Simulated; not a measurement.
**Stack of 1T-PtTe2 under In2S2, upper layer turned by 180° in a perpendicular field**

Wanted: the out-of-plane response of the stack of 1T-PtTe2 under In2S2, upper layer turned by 180°. A positive field points along +c.

Method: plane-wave DFT, PBE-D3(BJ), built-in PAW.

### 1. Set-up

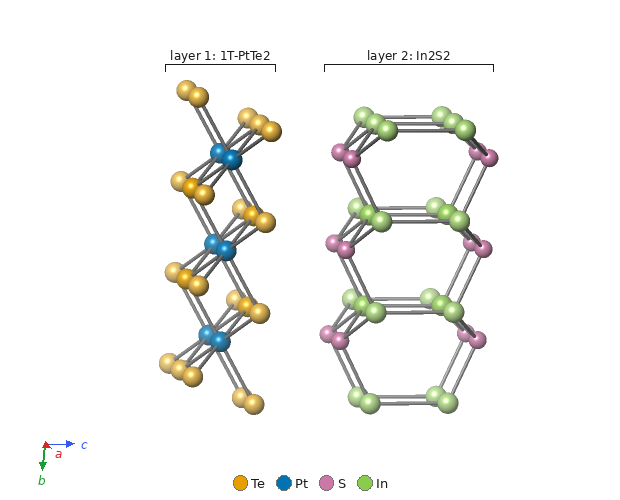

The starting structure, seen from the side, with the c axis across the page (tellurium orange, platinum blue, sulfur pink, indium green). 1×2×1 cells are drawn. Some periodic images of atoms are drawn too.

The cell holds 7 atoms: 2 Te, 1 Pt, 2 S and 2 In. Its edges and angles: a = 3.960 Å, b = 3.960 Å, c = 52.211 Å, α = 90.0°, β = 90.0°, γ = 120.0°. Regions: layer 1: 1T-PtTe2, 3 atoms (2 Te and 1 Pt); layer 2: In2S2, 4 atoms (2 S and 2 In). Vacuum lies along c.

### 2. Relaxation

The starting cell is a guess, so the in-plane lattice and the atoms are relaxed first, with the slab cut off from its images along the normal.

input.yaml reads:

```yaml
crystal:
  lattice:
    - [3.96, 0.0, 0.0]
    - [-1.98, 3.429460599, 0.0]
    - [0.0, 0.0, 52.2108828714]
  atoms:
    - { symbol: Te, position: [0.6666666667, 0.3333333333, 0.3983843761] }
    - { symbol: Pt, position: [0.0, 0.0, 0.4218308938] }
    - { symbol: Te, position: [0.3333333333, 0.6666666667, 0.4452774114] }
    - { symbol: S, position: [0.0, 0.0, 0.5056096607] }
    - { symbol: In, position: [0.3333333333, 0.6666666667, 0.5264152474] }
    - { symbol: In, position: [0.3333333333, 0.6666666667, 0.5808100372] }
    - { symbol: S, position: [0.0, 0.0, 0.6016156239] }
  periodic: [true, true, false]
kpoints:
  mp_grid: { grid: [12, 12, 1] }
hamiltonian:
  xc: pbe
  dispersion: d3bj
scf:
  occupations: { method: fermi_dirac, width: 0.05 }
  convergence: { dr2_threshold: 1.0e-09 }
relax:
  f_tol: 0.004
  max_steps: 90
  cell: {}
output:
  write_potential: true
  write_density: true
  volumetric_format: npy
```

Launch:

```console
> dft run input.yaml --threads 4 --pin off --max-ram 8192MiB --backend cpu --events-out ev --progress --plain --runs-dir out
```

Numbers of over 12 decimals in the logs are rounded to 6 here.

What it wrote:

```text
Warning: relax.cell: scf.convergence.dr2_threshold = 1e-9 eV is looser than the 1.64780133105e-10 eV advised for a relaxation that steers and ends on the stress (1e-10 eV for each atom of the cell: 7, times the square of relax.cell.stress_2d_tol = 0.05 N/m over 20.6 Å (the atoms' height at the walk's start and 5 Å past either face), 2.426e-2 GPa, over a crystal's default 0.05). What an SCF threshold leaves in a stress goes as its square root, and in the free energy as the threshold itself, and one threshold admits the most on a small cell: [figures from the program's tests cut] Set scf.convergence.dr2_threshold to 1.64780133105e-10 eV or tighter. [rest of the remark cut]
Engine: dft, x86_64-unknown-linux-gnu
Pseudopotentials: kind: paw
Pseudopotential: Te, paw, valence charge 16, recommended cutoff 420 eV (normal), Te.paw
Pseudopotential: Pt, paw, valence charge 18, recommended cutoff 420 eV (normal), Pt.paw
Pseudopotential: S, paw, valence charge 6, recommended cutoff 420 eV (normal), S.paw
Pseudopotential: In, paw, valence charge 13, recommended cutoff 420 eV (normal), In.paw
Functional definition: PBE
  parameter kappa = 0.804
  parameter beta = 0.066725
  exchange = pbe_x(kappa = kappa, mu = beta*pi^2/3)
  correlation = pbe_c(beta = beta)
Crystal: 7 atoms, lattice volume = 709.058 Å³
Basis set: ecut = 420 eV, 13999 PW (Γ), exchange–correlation on 54×54×720 points (8 copies of the dense FFT grid, shifted against one another)
Bands: 53, of which v1, the nominal top of the filled ones, is band 44 counted from 1 (43 counted from 0)
Symmetry: 6 space group operations
Space group: P3m1 (ITA 156), of the structure as read, at distance tolerance 8.9e-5 Å
k-points: 19 of 144 (time reversal used)
Non-local potential: Te, projectors of the file, l = 0: 2, l = 1: 2, l = 2: 2, l = 3: 2
Non-local potential: Pt, projectors of the file, l = 0: 3, l = 1: 2, l = 2: 2, l = 3: 1
Non-local potential: S, projectors of the file, l = 0: 2, l = 1: 2, l = 2: 2
Non-local potential: In, projectors of the file, l = 0: 2, l = 1: 2, l = 2: 2, l = 3: 2
PAW form: soft (Blöchl's): semilocal exchange-correlation on the pseudo side does not see the compensation charge
PAW one-centre angular grid: Te, 590 points (default); XC on 64 Gauss nodes
PAW one-centre angular grid: Pt, 590 points (default); XC on 64 Gauss nodes
PAW one-centre angular grid: S, 110 points (default); XC on 64 Gauss nodes
PAW one-centre angular grid: In, 590 points (default); XC on 64 Gauss nodes
Initial density: superposition of atomic densities (neutral atoms: chi_scale 0, normalization atom), corrected by the library's trained network
Initial wavefunctions: pseudopotential atomic-orbital guess
Functional: x = pbe(κ = 0.804, μ = 0.219515), c = pbe(β = 0.066725)
SCF iter   1: F=—  HF=-39487.649301 eV  |F-HF|=—  |Δ(HF+E_count)|=         —  Δρ=1.32e-3  dr2=1.94e-1  ethr=1.77e-3  ⟨swp⟩=19.8  Hψ=6988  notcnv=0  defer=8
preconditioner: auto → Resta (q_TF=auto, 1.927 Å⁻¹)  ε∞=1.8  [insulator: Δε(μ)=0.757 eV  Ē_g=11.764 eV  σ=0.050 eV  W_gap=1.00  n_scr=86 (ndim 8)  ℏωp=10.8 eV  f_vac=0.725  D(μ)=0.00/eV (n_scr^D=0)  ε∞_Penn≈1.8  vacuum switching on, ρ_ref=1.0e-2 e/Å³]
SCF iter   2: F=—  HF=-39487.712917 eV  |F-HF|=—  |Δ(HF+E_count)|=   6.36e-2  Δρ=2.37e-3  dr2=1.27e0  ethr=2.21e-4  ⟨swp⟩=6.6  Hψ=2799  notcnv=0  defer=32  recentre
preconditioner: auto → LDOS  [insulator: Δε(μ)=0.131 eV  Ē_g=11.797 eV  σ=0.050 eV  W_gap=0.57  n_scr=86 (ndim 8)  ℏωp=10.8 eV  f_vac=0.725  D(μ)=0.88/eV (n_scr^D=6)  ε∞_Penn≈1.8  β→1.0]
SCF iter   3: F=—  HF=-39487.640983 eV  |F-HF|=—  |Δ(HF+E_count)|=   7.19e-2  Δρ=6.81e-4  dr2=6.87e-2  ethr=2.21e-4  ⟨swp⟩=5.4  Hψ=1896  notcnv=0  defer=32
SCF iter   4: F=—  HF=-39487.635735 eV  |F-HF|=—  |Δ(HF+E_count)|=   5.25e-3  Δρ=4.76e-4  dr2=1.43e-2  ethr=7.81e-5  ⟨swp⟩=3.5  Hψ=1789  notcnv=0  defer=27
SCF iter   5: F=—  HF=-39487.634087 eV  |F-HF|=—  |Δ(HF+E_count)|=   1.65e-3  Δρ=2.23e-4  dr2=5.37e-4  ethr=1.63e-5  ⟨swp⟩=2.8  Hψ=1510  notcnv=0  defer=25
SCF iter   6: F=—  HF=-39487.634106 eV  |F-HF|=—  |Δ(HF+E_count)|=   1.92e-5  Δρ=1.05e-4  dr2=5.11e-4  ethr=6.10e-7  ⟨swp⟩=3.2  Hψ=2013  notcnv=0  defer=25
SCF iter   7: F=—  HF=-39487.634100 eV  |F-HF|=—  |Δ(HF+E_count)|=   5.46e-6  Δρ=5.95e-5  dr2=1.16e-4  ethr=5.80e-7  ⟨swp⟩=2.5  Hψ=1423  notcnv=0  defer=25
SCF iter   8: F=—  HF=-39487.634081 eV  |F-HF|=—  |Δ(HF+E_count)|=   1.93e-5  Δρ=2.91e-5  dr2=1.78e-5  ethr=1.32e-7  ⟨swp⟩=2.6  Hψ=1421  notcnv=0  defer=25
SCF iter   9: F=—  HF=-39487.634076 eV  |F-HF|=—  |Δ(HF+E_count)|=   4.71e-6  Δρ=1.79e-5  dr2=3.98e-6  ethr=2.02e-8  ⟨swp⟩=3.1  Hψ=1981  notcnv=0  defer=25
SCF iter  10: F=—  HF=-39487.634127 eV  |F-HF|=—  |Δ(HF+E_count)|=   5.07e-5  Δρ=6.48e-6  dr2=4.94e-7  ethr=4.52e-9  ⟨swp⟩=2.9  Hψ=1693  notcnv=0  defer=25
SCF iter  11: F=—  HF=-39487.634127 eV  |F-HF|=—  |Δ(HF+E_count)|=   1.24e-7  Δρ=3.81e-6  dr2=1.99e-7  ethr=5.62e-10  ⟨swp⟩=3.0  Hψ=2118  notcnv=0  defer=25
SCF iter  12: F=—  HF=-39487.634127 eV  |F-HF|=—  |Δ(HF+E_count)|=   2.17e-8  Δρ=1.23e-6  dr2=1.86e-8  ethr=2.27e-10  ⟨swp⟩=2.9  Hψ=1993  notcnv=0  defer=25
SCF iter  13: F=—  HF=-39487.634127 eV  |F-HF|=—  |Δ(HF+E_count)|=   1.24e-8  Δρ=4.63e-7  dr2=4.47e-9  ethr=2.11e-11  ⟨swp⟩=3.1  Hψ=2063  notcnv=0  defer=25
SCF iter  14: F=-39487.634127 eV  HF=-39487.634127 eV  |F-HF|=3.25e-9  |Δ(HF+E_count)|=   1.96e-9  Δρ=1.99e-7  dr2=3.26e-10  ethr=1.14e-12  ⟨swp⟩=10.0  Hψ=8321  notcnv=0
SCF 1 converged in 14 iterations: F = -39487.634127 eV  dr2 = 3.26e-10
  greatest PAW one-centre occupation: 1.000 electrons in one spin orbital (limit 2), on the Pt atom at site 1 (counted from 0), in its partial waves of l = 0
relax step   1: F+E_penalty+E_count = -39487.63412728 eV  Δ(F+E_penalty+E_count) = +0.000e0 eV  max|allowed force component| = 2.494e0 eV/Å  Δτ_max = 0.0000 Å  P = +6.656 N/m  Ω = 709.058 Å³  fix = [c, alpha, beta]  reactions: c +0.000 N/m  (14 SCF iters, accepted)
Crystal: 7 atoms, lattice volume = 714.084 Å³
Basis set: ecut = 420 eV, 14071 PW (Γ), exchange–correlation on 54×54×720 points (8 copies of the dense FFT grid, shifted against one another)
Initial density: handed on by an earlier stage of this run
Initial wavefunctions: those handed on with the density
iter 1 solved again at ethr=1.15e-4 eV; its pass at ethr=3.10e-3 eV (dr2=1.01e-1 eV) is discarded
SCF iter   1: F=—  HF=-39488.097695 eV  |F-HF|=—  |Δ(HF+E_count)|=         —  Δρ=3.62e-3  dr2=1.02e-1  ethr=1.15e-4  ⟨swp⟩=4.5  Hψ=6506  notcnv=0
[...]
SCF 3 converged in 12 iterations: F = -39488.095444 eV  dr2 = 1.72e-10
relax step   3: F+E_penalty+E_count = -39488.09544413 eV  Δ(F+E_penalty+E_count) = -1.173e-2 eV  max|allowed force component| = 9.118e-2 eV/Å  Δτ_max = 0.0438 Å  P = -0.659 N/m  Ω = 708.628 Å³  energy of the carried Pulay correction = +2.563e-5 eV  fix = [c, alpha, beta]  reactions: c -0.000 N/m  (12 SCF iters, accepted)
[...]
relax step   4: F+E_penalty+E_count = -39488.10037135 eV  Δ(F+E_penalty+E_count) = -4.927e-3 eV  max|allowed force component| = 5.679e-2 eV/Å  Δτ_max = 0.0989 Å  P = -0.312 N/m  Ω = 702.510 Å³  energy of the carried Pulay correction = +3.912e-4 eV  fix = [c, alpha, beta]  reactions: c -0.000 N/m  (13 SCF iters, accepted)
[...]
relax step   5: F+E_penalty+E_count = -39488.10212593 eV  Δ(F+E_penalty+E_count) = -1.755e-3 eV  max|allowed force component| = 2.137e-2 eV/Å  Δτ_max = 0.0420 Å  P = +0.043 N/m  Ω = 699.115 Å³  energy of the carried Pulay correction = +5.954e-4 eV  fix = [c, alpha, beta]  reactions: c +0.000 N/m  (14 SCF iters, accepted)
[...]
relax step   6: F+E_penalty+E_count = -39488.10224935 eV  Δ(F+E_penalty+E_count) = -1.234e-4 eV  max|allowed force component| = 5.102e-3 eV/Å  Δτ_max = 0.0059 Å  P = +0.010 N/m  Ω = 699.872 Å³  energy of the carried Pulay correction = +5.497e-4 eV  fix = [c, alpha, beta]  reactions: c +0.000 N/m  (10 SCF iters, accepted)
[...]
relax step   7: F+E_penalty+E_count = -39488.10224760 eV  Δ(F+E_penalty+E_count) = +1.745e-6 eV  max|allowed force component| = 2.425e-4 eV/Å  Δτ_max = 0.0008 Å  P = +0.001 N/m  Ω = 699.948 Å³  energy of the carried Pulay correction = +5.451e-4 eV  fix = [c, alpha, beta]  reactions: c +0.000 N/m  (7 SCF iters, accepted)
Initial wavefunctions: pseudopotential atomic-orbital guess (no wavefunctions were taken with the density)
iter 1 solved again at ethr=6.56e-7 eV; its pass at ethr=3.10e-3 eV (dr2=5.77e-4 eV) is discarded
SCF iter   1: F=—  HF=-39488.101693 eV  |F-HF|=—  |Δ(HF+E_count)|=         —  Δρ=1.05e-5  dr2=1.60e-7  ethr=6.56e-7  ⟨swp⟩=5.2  Hψ=10411  notcnv=0
eigensolver tolerance schedule: the retry pair's looser diagonalisation over-reported the residual by 3617.25 of it (diagonalisation noise at 3.27 of the residual, at the tolerance the schedule requests for it); recorded, not acted on — ethr = c·dr2/N_el stays at c = 1.0e-1
preconditioner: auto → Resta (q_TF=auto, 1.931 Å⁻¹)  ε∞=1.9  [insulator: Δε(μ)=0.423 eV  Ē_g=11.542 eV  σ=0.050 eV  W_gap=0.97  n_scr=86 (ndim 8)  ℏωp=10.9 eV  f_vac=0.718  D(μ)=0.02/eV (n_scr^D=0)  ε∞_Penn≈1.9  vacuum switching on, ρ_ref=9.7e-3 e/Å³]
SCF iter   2: F=—  HF=-39488.101731 eV  |F-HF|=—  |Δ(HF+E_count)|=   3.76e-5  Δρ=5.53e-6  dr2=6.80e-8  ethr=1.81e-10  ⟨swp⟩=5.4  Hψ=3680  notcnv=0
SCF iter   3: F=—  HF=-39488.101731 eV  |F-HF|=—  |Δ(HF+E_count)|=   3.58e-8  Δρ=2.60e-6  dr2=2.11e-7  ethr=7.73e-11  ⟨swp⟩=3.8  Hψ=2192  notcnv=0  recentre
SCF iter   4: F=—  HF=-39488.101731 eV  |F-HF|=—  |Δ(HF+E_count)|=   9.04e-9  Δρ=1.76e-6  dr2=2.88e-7  ethr=7.73e-11  ⟨swp⟩=2.6  Hψ=1362  notcnv=0
SCF iter   5: F=—  HF=-39488.101731 eV  |F-HF|=—  |Δ(HF+E_count)|=   1.61e-8  Δρ=5.91e-7  dr2=6.34e-9  ethr=7.73e-11  ⟨swp⟩=3.0  Hψ=1572  notcnv=0
SCF iter   6: F=-39488.101731 eV  HF=-39488.101731 eV  |F-HF|=3.27e-10  |Δ(HF+E_count)|=  1.46e-10  Δρ=3.00e-7  dr2=7.76e-10  ethr=1.14e-12  ⟨swp⟩=14.6  Hψ=8693  notcnv=0
SCF 8 converged in 6 iterations: F = -39488.101731 eV  dr2 = 7.76e-10
relax step   8: F+E_penalty+E_count = -39488.10173091 eV  Δ(F+E_penalty+E_count) = +5.167e-4 eV  max|allowed force component| = 3.035e-4 eV/Å  Δτ_max = 0.0000 Å  P = -0.001 N/m  Ω = 699.948 Å³  fix = [c, alpha, beta]  reactions: c -0.000 N/m  stress off target by 1.06e-3 N/m on what of the cell is left free  SCF on the basis re-selected at this cell (its energy is not comparable with the rows above)  (6 SCF iters)
basis re-selected at this cell: Δ(F+E_penalty+E_count) = +5.167e-4 eV, ΔP = -0.002 N/m vs the last step (what re-selecting the basis moved, of the pressure what is left beyond the Pulay correction that the steps carried, after the strain that the cell walked since its last selection, with what the two solves' SCF thresholds leave and, on support functions, any second-order correction that the steps lacked; it is no m [...]
WARN: The output density's exchange-correlation potential varies sharply where the density is thin. Do not read a vacuum level from v_tot or v_xc, or from such a field of the output density. On a cell that repeats whose density bears no net charge and no dipole along the vacuum's axis use v_es (v_loc + v_h of the components); under efield.dipole_correction with no amplitude use v_es + v_field, which holds any externa [...]
SCF converged after 6 iterations
Free energy (F): -39488.101731 eV
Harris-Foulkes:  -39488.101731 eV  (|F-HF|=3.27e-10)
Internal energy: -39488.101395 eV  (E = F + TS)
E sigma→0 (E₀):  -39488.101563 eV
Entropy (-TS):   -0.000336 eV (-0.048 meV/atom)
Fermi energy:    -4.502071 eV
--- Per-component energies (eV) ---
  E_band       = -2194.351410
  E_kinetic    = 1697.968516
  E_local      = -464185.213200  (includes V_loc(G=0)·N_el)
  E_nonlocal   = 370.586890
  E_hartree    = 231236.989492
  E_xc         = -1134.552871
  E_vxc        = -883.711695  (∫ρ·V_xc dr)
  E_paw        = -28290.853875  (= ΣΔE_a)
  E_vpaw       = -1667.954385  (= ΣTr[D̂ρ^β])
  E_aug_tail   = -0.000128  (compensation charges beyond the density's cutoff)
  E_ewald      = 220819.194428
  E_disp       = -2.220646  (pairwise vdW)
  E_smearing   = -0.000336  (= −TS)
  E_closure    = -0.000000  (closes the sum)
  Σ components = -39488.101731   (vs F -39488.101731, Δ=0.00e0)
--- Forces (eV/Å), atoms counted from 1 ---
  atom   1  Te    -0.00000000    -0.00000000    -0.00003962
  atom   2  Pt     0.00000000     0.00000000    -0.00002250
  atom   3  Te     0.00000000     0.00000000    -0.00008143
  atom   4  S      0.00000000     0.00000000    -0.00026809
  atom   5  In    -0.00000000    -0.00000000     0.00030310
  atom   6  In    -0.00000000    -0.00000000    -0.00001155
  atom   7  S      0.00000000     0.00000000     0.00011751
  max |Σ_I F_I| component: 2.59e-6 eV/Å
--- 2D stress c σ (N/m, compression-positive) ---
       -0.001061      -0.000000      -0.000000
       -0.000000      -0.001061      -0.000000
       -0.000000      -0.000000      -0.000000
  P = ½ c Tr σ = -0.0011 N/m
--- Band table (eV; the first three rows and the last of 19) ---
  k-point 0: bands = [... 40 lower, -6.4160, -5.4437, -4.7327, -4.7327, -4.3097, -3.1891, -2.3904, -2.3904, ... 5 higher]
  k-point 1: bands = [... 40 lower, -6.3751, -5.3159, -4.9953, -4.7933, -4.0606, -2.9545, -2.8699, -2.5171, ... 5 higher]
  k-point 2: bands = [... 40 lower, -6.3378, -5.5049, -5.0805, -5.0240, -3.8989, -3.5257, -2.7254, -2.5046, ... 5 higher]
  k-point 18: bands = [... 40 lower, -7.2520, -7.2011, -6.5301, -6.4690, -3.9647, -3.8808, -3.3617, -2.7471, ... 5 higher]
  the weakly bound empty levels are not read free of the cell's end (no_gap_told)
--- Relaxed structure (7 steps of the walk, 7 accepted, 1 SCFs on fresh bases) ---
  F+E_penalty+E_count = -39488.10173091 eV   max|allowed force component| = 3.035e-4 eV/Å   (the final SCF, on the basis selected at the relaxed cell)
  cell:  # Å, volume = 699.9483 Å³
    - [3.934478, 0.0, 0]
    - [-1.967239, 3.407358, 0]
    - [0, 0, 52.2108828714]
  atoms:
    - { symbol: Te, position: [0.666667, 0.333333, 0.393164] }
    - { symbol: Pt, position: [-4.2294210461295264e-17, -4.720335989272343e-17, 0.420585] }
    - { symbol: Te, position: [0.333333, 0.666667, 0.447756] }
    - { symbol: S, position: [-4.2294210461295276e-17, -4.7203359892723453e-17, 0.505483] }
    - { symbol: In, position: [0.333333, 0.666667, 0.527775] }
    - { symbol: In, position: [0.333333, 0.666667, 0.581518] }
    - { symbol: S, position: [-4.2294210461295276e-17, -4.7203359892723453e-17, 0.603663] }
```

Elapsed: 6.1 min, on 4 threads of Intel Xeon at 2.50GHz (Skylake/Cascade Lake), shared host; peak memory 1.5 GiB.

Relaxation path:

| step | energy less that of the first step (eV) | largest force component (eV/Å) | volume (Å³) |
| --- | --- | --- | --- |
| 1 | 0.0000 | 2.4943 | 709.06 |
| 2 | -0.4496 | 0.2141 | 714.08 |
| 3 | -0.4613 | 0.0912 | 708.63 |
| 4 | -0.4662 | 0.0568 | 702.51 |
| 5 | -0.4680 | 0.0214 | 699.12 |
| 6 | -0.4681 | 0.0051 | 699.87 |
| 7 | -0.4681 | 0.0002 | 699.95 |
| 8* | -0.4676 | 0.0003 | 699.95 |

Relaxation steps marked * repeat the geometry before them on a plane-wave basis chosen anew for their cell, so energy and pressure can jump there.

Forces are held to the 6 operations that the run works with; a distortion that breaks them can't arise in this run.

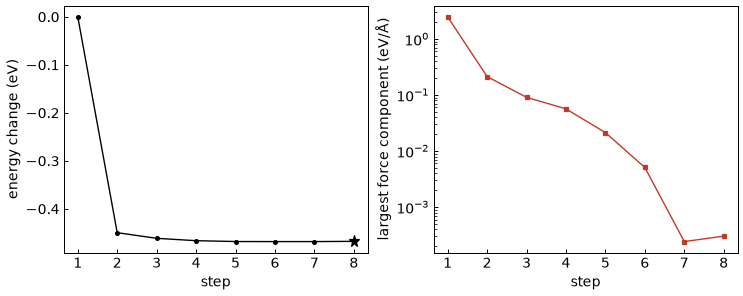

Energy and largest force along the relaxation. Stars mark steps on a basis chosen anew.

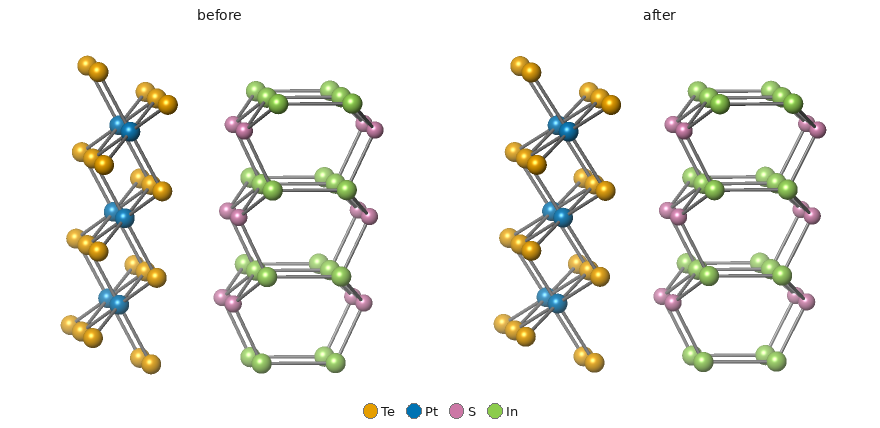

Before and after, at one scale.

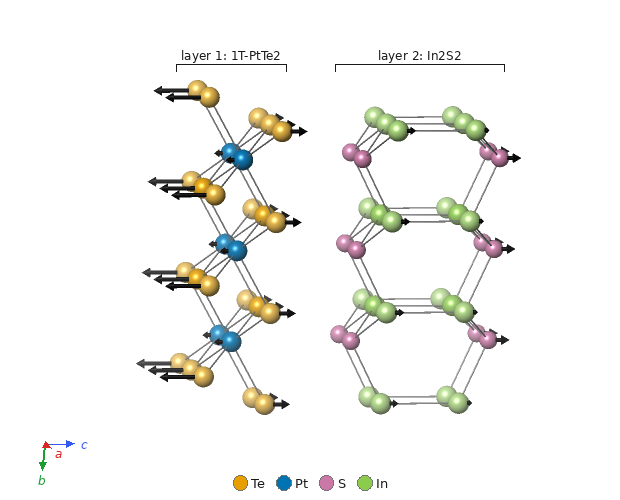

Displacements in the relaxation, exaggerated, measured against the changing cell; the longest in the cell stands for 0.27 Å. 1×2×1 cells are drawn. Some periodic images of atoms are drawn too.

| cell as run | before | after | change |
| --- | --- | --- | --- |
| a (Å) | 3.960 | 3.934 | -0.6 % |
| b (Å) | 3.960 | 3.934 | -0.6 % |

The atoms that moved most (Å, along periodic axes as changes of fractional coordinates times the final cell, across vacuum about the mean position):

| atom | dx | dy | dz | length |
| --- | --- | --- | --- | --- |
| Te1 | 0.000 | 0.000 | -0.273 | 0.273 |
| Te3 | 0.000 | 0.000 | 0.129 | 0.129 |
| S7 | 0.000 | 0.000 | 0.107 | 0.107 |
| In5 | 0.000 | 0.000 | 0.071 | 0.071 |
| Pt2 | 0.000 | 0.000 | -0.065 | 0.065 |
| In6 | 0.000 | 0.000 | 0.037 | 0.037 |
| S4 | 0.000 | 0.000 | -0.007 | 0.007 |

This step gave:

| Item | Value |
| --- | --- |
| energy at zero smearing | -39488.1016 eV |

The lattice constant a goes from 3.960 to 3.934 Å.

[end of part 1 of 2]

[Logs are printed without paths, hosts, clocks, repeated set-up lines and the standing remarks that a program may print on its own settings, such as how far it seeks lower states.]

[Hosts, paths, dates, database ids (printed as entryN), source tags and the programs' standing remarks are cut or masked in the printed files.]

[Maps of the electrostatic potential energy from the program leave out the sawtooth potential of an applied field or a dipole correction, so their vacuum need not be flat; planar profiles and work functions include it.]
